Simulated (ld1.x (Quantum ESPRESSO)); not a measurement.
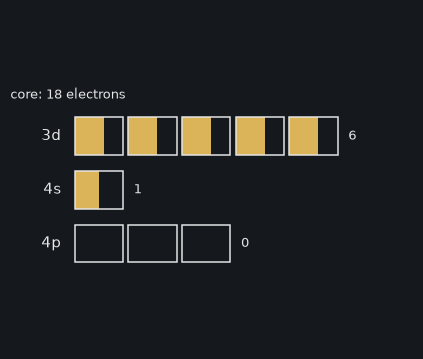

The valence shells of the reference configuration: a box for each of the 2l + 1 orbitals, shaded by the share of the shell that is filled, with the electron count at the right.

**Run report: Fe, pseudopotential generation (part 1 of 2)**

Iron (Fe, Z = 26), core [Ar], reference valence 3d6 4s1 4p0 (an ion of charge +1), valence charge 8. Computed at this level: TM potential, PBEsol, non-relativistic, made with ld1.x (Quantum ESPRESSO) 7.5.

**Input file**
```
 &input
   title='Fe', zed=26., rel=0, dft='PBESOL', iswitch=3,
   config='[Ar] 3d6 4s1 4p0',
   nld=3, rlderiv=2.90, eminld=-3.0, emaxld=5.0, deld=0.02
 /
 &inputp
   pseudotype=2, tm=.true., lloc=-1, rcloc=1.30,
   nlcc=.false.,
   file_pseudopw='Fe.UPF', file_wfcaegen='ae.wfc', file_wfcncgen='nc.wfc', file_beta='beta', file_chi='chi'
 /
3
4S  1  0   1.00   0.00  2.40  2.40  0.0
4P  2  1   0.00   0.00  2.65  2.65  0.0
3D  3  2   6.00   0.00  1.55  1.55  0.0
 &test
   configts(1)='3d6 4s1 4p0'
 /
```

**Input of the test run**
```
 &input
   title='Fe', zed=26., rel=0, dft='PBESOL', iswitch=2,
   config='[Ar] 3d6 4s1 4p0'
 /
 &test
   file_pseudo='Fe.UPF', nconf=8,
   configts(1)='3d6 4s1 4p0',
   configts(2)='3d6 4s2 4p0',
   configts(3)='3d6 4s0 4p0',
   configts(4)='3d5 4s0 4p0',
   configts(5)='3d7 4s1 4p0',
   configts(6)='3d6 4s1.5 4p0',
   configts(7)='3d6 4s1 4p1',
   configts(8)='3d6 4s0 4p2'
 /
```

Hardware: 1 CPU thread, shared host.

Run as:
```bash
ld1.x < Fe.in > Fe.out
```

**The program's output**
```
     Program LD1 v.7.5
     --------------------------- All-electron run ----------------------------

     Fe

     atomic number is 26.00
     dft =PBESOL   lsd =0 sic =0 latt =0  beta=0.20 tr2=1.0E-14
     Exchange-correlation= PBESOL
                           (   1   4  10   8   0   0   0)
     mesh =1191 r(mesh) = 101.18024 a.u. xmin = -7.00 dx = 0.01250
     1 Ry =  13.60569312 eV

     n l     nl                  e(Ry)          e(Ha)          e(eV)
     1 0     1S 1( 2.00)      -509.6850      -254.8425     -6934.6178
     2 0     2S 1( 2.00)       -59.8102       -29.9051      -813.7593
     2 1     2P 1( 6.00)       -51.7188       -25.8594      -703.6705
     3 0     3S 1( 2.00)        -7.3625        -3.6813      -100.1725
     3 1     3P 1( 6.00)        -4.9982        -2.4991       -68.0036
     3 2     3D 1( 6.00)        -1.1908        -0.5954       -16.2017
     4 0     4S 1( 1.00)        -0.8933        -0.4466       -12.1535
     4 1     4P 1( 0.00)        -0.5351        -0.2676        -7.2808

     final scf error:  5.4E-15 reached in  28 iterations

     Etot =   -2523.627135 Ry,   -1261.813567 Ha,  -34335.696350 eV

     Ekin =    2521.417267 Ry,    1260.708634 Ha,   34305.629575 eV
     Encl =   -5992.418945 Ry,   -2996.209473 Ha,  -81531.013231 eV
     Eh   =    1054.837144 Ry,     527.418572 Ha,   14351.790475 eV
     Exc  =    -107.462601 Ry,     -53.731300 Ha,   -1462.103169 eV

     normalization and overlap integrals

     s(1S/1S) =  1.000000  <r> =   0.0592  <r2> =    0.0047  r(max) =   0.0389
     s(2S/2S) =  1.000000  <r> =   0.2703  <r2> =    0.0862  r(max) =   0.2241
     s(2P/2P) =  1.000000  <r> =   0.2369  <r2> =    0.0689  r(max) =   0.1812
     s(3S/3S) =  1.000000  <r> =   0.8206  <r2> =    0.7778  r(max) =   0.7078
     s(3P/3P) =  1.000000  <r> =   0.8622  <r2> =    0.8774  r(max) =   0.7167
     s(3D/3D) =  1.000000  <r> =   1.1052  <r2> =    1.6153  r(max) =   0.7078
     s(4S/4S) =  1.000000  <r> =   2.7294  <r2> =    8.5252  r(max) =   2.3208
     s(4P/4P) =  1.000000  <r> =   3.4377  <r2> =   13.6439  r(max) =   2.8346

     ------------------------ End of All-electron run ------------------------

     --------------------- Generating NC pseudopotential ---------------------

      Generating local potential from pseudized AE potential:
      Matching radius rcloc =   1.3000

      Local pseudo, rcloc= 1.306 Estimated cut-off energy=    14.20 Ry

      Wfc   4S  rcut= 2.380  Using Troullier-Martins method

      Wfc   4P  rcut= 2.630  Using Troullier-Martins method

      Wfc   3D  rcut= 1.556  Using Troullier-Martins method

     ------------------- End of pseudopotential generation -------------------

     --------------------------- All-electron run ----------------------------

     Fe

     atomic number is 26.00
     dft =PBESOL   lsd =0 sic =0 latt =0  beta=0.20 tr2=1.0E-14
     Exchange-correlation= PBESOL
                           (   1   4  10   8   0   0   0)
     mesh =1191 r(mesh) = 101.18024 a.u. xmin = -7.00 dx = 0.01250
     1 Ry =  13.60569312 eV

     n l     nl                  e(Ry)          e(Ha)          e(eV)
     1 0     1S 1( 2.00)      -509.6850      -254.8425     -6934.6178
     2 0     2S 1( 2.00)       -59.8102       -29.9051      -813.7593
     2 1     2P 1( 6.00)       -51.7188       -25.8594      -703.6705
     3 0     3S 1( 2.00)        -7.3625        -3.6813      -100.1725
     3 1     3P 1( 6.00)        -4.9982        -2.4991       -68.0036
     3 2     3D 1( 6.00)        -1.1908        -0.5954       -16.2017
     4 0     4S 1( 1.00)        -0.8933        -0.4466       -12.1535
     4 1     4P 1( 0.00)        -0.5351        -0.2676        -7.2808

     final scf error:  5.4E-15 reached in  28 iterations

     Etot =   -2523.627135 Ry,   -1261.813567 Ha,  -34335.696350 eV

     Ekin =    2521.417267 Ry,    1260.708634 Ha,   34305.629575 eV
     Encl =   -5992.418945 Ry,   -2996.209473 Ha,  -81531.013231 eV
     Eh   =    1054.837144 Ry,     527.418572 Ha,   14351.790475 eV
     Exc  =    -107.462601 Ry,     -53.731300 Ha,   -1462.103169 eV

     normalization and overlap integrals

     s(1S/1S) =  1.000000  <r> =   0.0592  <r2> =    0.0047  r(max) =   0.0389
     s(2S/2S) =  1.000000  <r> =   0.2703  <r2> =    0.0862  r(max) =   0.2241
     s(2P/2P) =  1.000000  <r> =   0.2369  <r2> =    0.0689  r(max) =   0.1812
     s(3S/3S) =  1.000000  <r> =   0.8206  <r2> =    0.7778  r(max) =   0.7078
     s(3P/3P) =  1.000000  <r> =   0.8622  <r2> =    0.8774  r(max) =   0.7167
     s(3D/3D) =  1.000000  <r> =   1.1052  <r2> =    1.6153  r(max) =   0.7078
     s(4S/4S) =  1.000000  <r> =   2.7294  <r2> =    8.5252  r(max) =   2.3208
     s(4P/4P) =  1.000000  <r> =   3.4377  <r2> =   13.6439  r(max) =   2.8346

     ------------------------ End of All-electron run ------------------------

     Computing logarithmic derivative in   2.88831
     Message from routine run_pseudo:
     Warning: convergence not achieved
     Computing logarithmic derivative in   2.88831
     Computing the partial wave expansion
     R is outside the sphere for l=    0 j= 0.00
     R is outside the sphere for l=    1 j= 0.00
     R is outside the sphere for l=    2 j= 0.00

     ---------------------- Testing the pseudopotential ----------------------

     Fe

     atomic number is 26.00   valence charge is  8.00
     dft =PBESOL   lsd =0 sic =0 latt =0  beta=0.20 tr2=1.0E-14
     mesh =1191 r(mesh) = 101.18024 xmin = -7.00 dx = 0.01250

     n l     nl             e AE (Ry)        e PS (Ry)    De AE-PS (Ry)
     3 2     3D   1( 6.00)       -1.19080       -1.19080       -0.00000
     1 0     4S   1( 1.00)       -0.89327       -0.89327        0.00000
     2 1     4P   1( 0.00)       -0.53513       -0.53513        0.00000

     eps = 1.6E-11  iter =201

     Etot =   -2523.627135 Ry,   -1261.813567 Ha,  -34335.696350 eV
     Etotps =   -40.345582 Ry,     -20.172791 Ha,    -548.929603 eV

     Ekin =      67.073550 Ry,      33.536775 Ha,     912.582139 eV
     Encl =    -110.719255 Ry,     -55.359628 Ha,   -1506.412213 eV
     Ehrt =      34.562819 Ry,      17.281409 Ha,     470.251107 eV
     Ecxc =      -7.470163 Ry,      -3.735081 Ha,    -101.636744 eV
     Epseu=     -23.792532 Ry,     -11.896266 Ha,    -323.713891 eV

     ---------------------- End of pseudopotential test ----------------------
```

**Output of the test run (extracts)**
```
     ---------------------- Testing the pseudopotential ----------------------

     Fe

     atomic number is 26.00   valence charge is  8.00
     dft =PBESOL   lsd =0 sic =0 latt =0  beta=0.20 tr2=1.0E-14
     mesh =1191 r(mesh) = 101.18024 xmin = -7.00 dx = 0.01250

     n l     nl             e AE (Ry)        e PS (Ry)    De AE-PS (Ry)
     3 2     3D   1( 6.00)       -1.19080       -1.19080       -0.00000
     1 0     4S   1( 1.00)       -0.89327       -0.89327        0.00000
     2 1     4P   1( 0.00)       -0.53513       -0.53513        0.00000

     eps = 1.1E-11  iter =201

     Etot =   -2523.627135 Ry,   -1261.813567 Ha,  -34335.696350 eV
     Etotps =   -40.345582 Ry,     -20.172791 Ha,    -548.929603 eV

     Ekin =      67.073550 Ry,      33.536775 Ha,     912.582139 eV
     Encl =    -110.719255 Ry,     -55.359628 Ha,   -1506.412213 eV
     Ehrt =      34.562819 Ry,      17.281409 Ha,     470.251107 eV
     Ecxc =      -7.470163 Ry,      -3.735081 Ha,    -101.636744 eV
     Epseu=     -23.792532 Ry,     -11.896266 Ha,    -323.713891 eV

     ---------------------- End of pseudopotential test ----------------------

     ---------------------- Testing the pseudopotential ----------------------

     Fe

     atomic number is 26.00   valence charge is  8.00
     dft =PBESOL   lsd =0 sic =0 latt =0  beta=0.20 tr2=1.0E-14
     mesh =1191 r(mesh) = 101.18024 xmin = -7.00 dx = 0.01250

     n l     nl             e AE (Ry)        e PS (Ry)    De AE-PS (Ry)
     3 2     3D   1( 6.00)       -0.57331       -0.57645        0.00315
     1 0     4S   1( 2.00)       -0.38356       -0.38345       -0.00011
     2 1     4P   1( 0.00)       -0.09758       -0.09759        0.00001

     eps = 7.5E-13  iter =201

     Etot =   -2524.260265 Ry,   -1262.130132 Ha,  -34344.310526 eV
     Etotps =   -40.978756 Ry,     -20.489378 Ha,    -557.544373 eV
     dEtot_ae =      -0.633130 Ry
     dEtot_ps =      -0.633174 Ry,   Delta E=       0.000044 Ry

     Ekin =      66.372300 Ry,      33.186150 Ha,     903.041141 eV
     Encl =    -115.463160 Ry,     -57.731580 Ha,   -1570.956320 eV
     Ehrt =      39.124666 Ry,      19.562333 Ha,     532.318202 eV
     Ecxc =      -7.831130 Ry,      -3.915565 Ha,    -106.547946 eV
     Epseu=     -23.181432 Ry,     -11.590716 Ha,    -315.399449 eV

     ---------------------- End of pseudopotential test ----------------------

     ---------------------- Testing the pseudopotential ----------------------

     Fe

     atomic number is 26.00   valence charge is  8.00
     dft =PBESOL   lsd =0 sic =0 latt =0  beta=0.20 tr2=1.0E-14
     mesh =1191 r(mesh) = 101.18024 xmin = -7.00 dx = 0.01250

     n l     nl             e AE (Ry)        e PS (Ry)    De AE-PS (Ry)
     3 2     3D   1( 6.00)       -1.90007       -1.89130       -0.00876  !
     1 0     4S   1( 0.00)       -1.45017       -1.44268       -0.00749  !
     2 1     4P   1( 0.00)       -1.02935       -1.02459       -0.00476

     eps = 9.6E-15  iter =  8

     Etot =   -2522.458505 Ry,   -1261.229253 Ha,  -34319.796336 eV
     Etotps =   -39.179284 Ry,     -19.589642 Ha,    -533.061311 eV
     dEtot_ae =       1.168629 Ry
     dEtot_ps =       1.166298 Ry,   Delta E=       0.002332 Ry

     Ekin =      68.094142 Ry,      34.047071 Ha,     926.468000 eV
     Encl =    -105.317357 Ry,     -52.658678 Ha,   -1432.915634 eV
     Ehrt =      29.973602 Ry,      14.986801 Ha,     407.811636 eV
     Ecxc =      -7.122289 Ry,      -3.561144 Ha,     -96.903677 eV
     Epseu=     -24.807383 Ry,     -12.403691 Ha,    -337.521636 eV

     ---------------------- End of pseudopotential test ----------------------

     ---------------------- Testing the pseudopotential ----------------------

     Fe

     atomic number is 26.00   valence charge is  8.00
     dft =PBESOL   lsd =0 sic =0 latt =0  beta=0.20 tr2=1.0E-14
     mesh =1191 r(mesh) = 101.18024 xmin = -7.00 dx = 0.01250

     n l     nl             e AE (Ry)        e PS (Ry)    De AE-PS (Ry)
     3 2     3D   1( 5.00)       -3.19242       -3.20619        0.01376  !
     1 0     4S   1( 0.00)       -2.25644       -2.25644        0.00000
     2 1     4P   1( 0.00)       -1.74737       -1.76345        0.01608  !

     eps = 4.6E-17  iter = 10

     Etot =   -2519.930000 Ry,   -1259.965000 Ha,  -34285.394268 eV
     Etotps =   -36.649915 Ry,     -18.324957 Ha,    -498.647492 eV
     dEtot_ae =       3.697135 Ry
     dEtot_ps =       3.695667 Ry,   Delta E=       0.001468 Ry

     Ekin =      62.563973 Ry,      31.281987 Ha,     851.226224 eV
     Encl =     -92.311983 Ry,     -46.155992 Ha,   -1255.968514 eV
     Ehrt =      22.428508 Ry,      11.214254 Ha,     305.155401 eV
     Ecxc =      -6.055325 Ry,      -3.027663 Ha,     -82.386897 eV
     Epseu=     -23.275088 Ry,     -11.637544 Ha,    -316.673707 eV

     ---------------------- End of pseudopotential test ----------------------

     ---------------------- Testing the pseudopotential ----------------------

     Fe

     atomic number is 26.00   valence charge is  8.00
     dft =PBESOL   lsd =0 sic =0 latt =0  beta=0.20 tr2=1.0E-14
     mesh =1191 r(mesh) = 101.18024 xmin = -7.00 dx = 0.01250

     n l     nl             e AE (Ry)        e PS (Ry)    De AE-PS (Ry)
     3 2     3D   1( 7.00)       -0.29025       -0.28502       -0.00523  !
     1 0     4S   1( 1.00)       -0.30410       -0.30755        0.00345
     2 1     4P   1( 0.00)       -0.06049       -0.06049        0.00000

     eps = 1.3E-12  iter =201

     Etot =   -2524.340959 Ry,   -1262.170479 Ha,  -34345.408424 eV
     Etotps =   -41.055255 Ry,     -20.527627 Ha,    -558.585198 eV
     dEtot_ae =      -0.713824 Ry
     dEtot_ps =      -0.709673 Ry,   Delta E=      -0.004151 Ry

     Ekin =      69.757827 Ry,      34.878914 Ha,     949.103589 eV
     Encl =    -119.308988 Ry,     -59.654494 Ha,   -1623.281484 eV
     Ehrt =      41.235868 Ry,      20.617934 Ha,     561.042563 eV
     Ecxc =      -8.193295 Ry,      -4.096647 Ha,    -111.475453 eV
     Epseu=     -24.546667 Ry,     -12.273333 Ha,    -333.974414 eV

     ---------------------- End of pseudopotential test ----------------------

     ---------------------- Testing the pseudopotential ----------------------

     Fe

     atomic number is 26.00   valence charge is  8.00
     dft =PBESOL   lsd =0 sic =0 latt =0  beta=0.20 tr2=1.0E-14
     mesh =1191 r(mesh) = 101.18024 xmin = -7.00 dx = 0.01250

     n l     nl             e AE (Ry)        e PS (Ry)    De AE-PS (Ry)
     3 2     3D   1( 6.00)       -0.86878       -0.87065        0.00187
     1 0     4S   1( 1.50)       -0.63049       -0.63058        0.00009
     2 1     4P   1( 0.00)       -0.30604       -0.30607        0.00002

     eps = 4.2E-12  iter =201

     Etot =   -2524.007528 Ry,   -1262.003764 Ha,  -34340.871862 eV
     Etotps =   -40.726026 Ry,     -20.363013 Ha,    -554.105811 eV
     dEtot_ae =      -0.380393 Ry
     dEtot_ps =      -0.380444 Ry,   Delta E=       0.000051 Ry

     Ekin =      66.687631 Ry,      33.343816 Ha,     907.331448 eV
     Encl =    -113.189820 Ry,     -56.594910 Ha,   -1540.025955 eV
     Ehrt =      36.871069 Ry,      18.435535 Ha,     501.656457 eV
     Ecxc =      -7.653691 Ry,      -3.826845 Ha,    -104.133766 eV
     Epseu=     -23.441216 Ry,     -11.720608 Ha,    -318.933994 eV

     ---------------------- End of pseudopotential test ----------------------
```

(Continued in part 2.) Outcome of the run: generated, with a ghost state.

Time and hardware: the run behind this took 2.8 s of wall time on one thread (processor not recorded).
